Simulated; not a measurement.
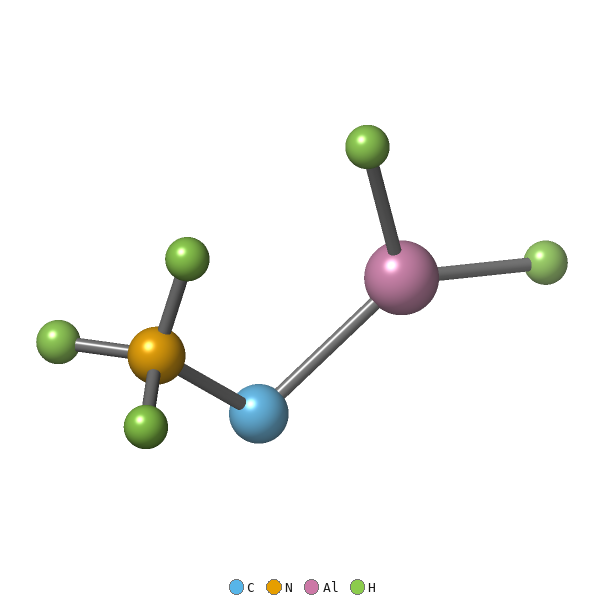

State: charge −1, singlet. The geometry was computed by an optimisation with PBE0-D4/def2-TZVPD. No frequency run is at hand to confirm it as a minimum. Method: RKS B3LYP-D4/def2-TZVPPD.

What does the calculation give?

The species is CH₅AlN⁻.
- dispersion correction: −23.5 kJ/mol

The B3LYP-D4/def2-TZVPPD run behind this (8 atoms in its input) took 4.1 s on 2 threads of Arm Neoverse V1. The host was shared, so the time is rough. The program was a development build.
